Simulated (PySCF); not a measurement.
# SrO (SMILES [O][Sr]): SVWN5/def2-TZVPP (core potential)

What is the energy change on altering one bond length of SrO at SVWN5/def2-TZVPP (core potential)? The job is set up through a Python script.

The results are computed with PySCF 2.14.0.

3 further runs of the same task are left out: 3 set aside as unsound or not needed.

### Step 1. Starting point

The species is SrO (2 atoms), meant as a singlet with charge 0. SMILES: `[O][Sr]`. The shape is that of a PBE0-D4/def2-TZVP optimisation.

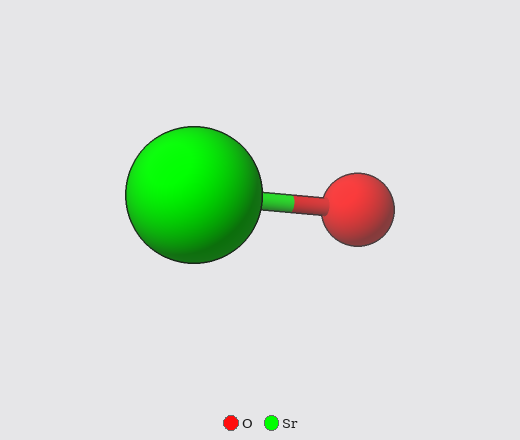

The structure, seen from a chosen angle (oxygen red, strontium green).

### Step 2. The energy at SVWN5/def2-TZVPP (core potential)

Contents of run.py:

```python
# SrO
from pyscf import gto, dft

mol = gto.Mole()
mol.atom = '''
O      0.000000     0.000000     0.086001
Sr     0.000000     0.000000     3.699441
'''
mol.basis = 'def2-tzvpp'
mol.verbose = 3
mol.spin = 0
mol.unit = 'bohr'
mol.max_memory = 1860
mol.ecp = {'Sr': 'def2-svp'}
mol.build()

mf = dft.RKS(mol)
mf.xc = 'svwn'
mf.grids.level = 5
mf.conv_tol = 1e-10
mf.kernel()
if not mf.converged:
    mf = mf.newton().run(mf.mo_coeff, mf.mo_occ)

e_final = mf.e_tot
print(f'total energy: {e_final:.8f} hartree')
```

Run with:

```sh
OMP_NUM_THREADS=1 python run.py
```

Output:

```text
converged SCF energy = -105.316807676576
total energy: -105.31680768 hartree
```

It took 3.6 s on 1 thread of Arm Neoverse V1, shared host; peak memory 0.22 GiB.

### Step 3. The distorted shape, same level

Contents of input.py:

```python
from pyscf import gto, dft

mol = gto.Mole()
mol.atom = [
    ('O', (0.000000, 0.000000, -0.241340)),
    ('Sr', (-0.000000, -0.000000, 1.957660)),
]
mol.verbose = 3
mol.basis = 'def2-tzvpp'
mol.max_memory = 1860
mol.ecp = {'Sr': 'def2-svp'}
mol.spin = 0
mol.build()

mf = dft.RKS(mol, xc='svwn')
mf.conv_tol = 1e-10
mf.grids.level = 5
mf.kernel()
if not mf.converged:
    mf = mf.newton().run(mf.mo_coeff, mf.mo_occ)

etot = mf.e_tot
print('Final energy', etot)
```

Run with:

```sh
OMP_NUM_THREADS=1 python input.py
```

Output:

```text
converged SCF energy = -105.29209223957
Final energy -105.29209223956951
```

It took 3.9 s on 1 thread of Arm Neoverse V1, shared host; peak memory 0.22 GiB.

### Step 4. What came out

Level: SVWN5/def2-TZVPP (core potential).

```
                                                          quantity          value
                                         first shape: total energy  -105.31681 Eh
                                        first shape: dipole moment         7.74 D
                                          first shape: HOMO energy       -3.79 eV
                                          first shape: LUMO energy       -2.35 eV
                                        first shape: HOMO–LUMO gap        1.44 eV
                                     distorted shape: total energy  -105.29209 Eh
                                    distorted shape: dipole moment         8.89 D
                                      distorted shape: HOMO energy       -3.67 eV
                                      distorted shape: LUMO energy       -2.86 eV
                                    distorted shape: HOMO–LUMO gap        0.81 eV
energy change with the O1–Sr2 bond stretched from 1.912 to 2.199 Å       0.673 eV
```

**Reading.** With the O1–Sr2 bond stretched from 1.912 to 2.199 Å the energy rises by 0.67 eV (15.5 kcal/mol). The first shape isn't relaxed at this level, so the change isn't measured from a minimum.
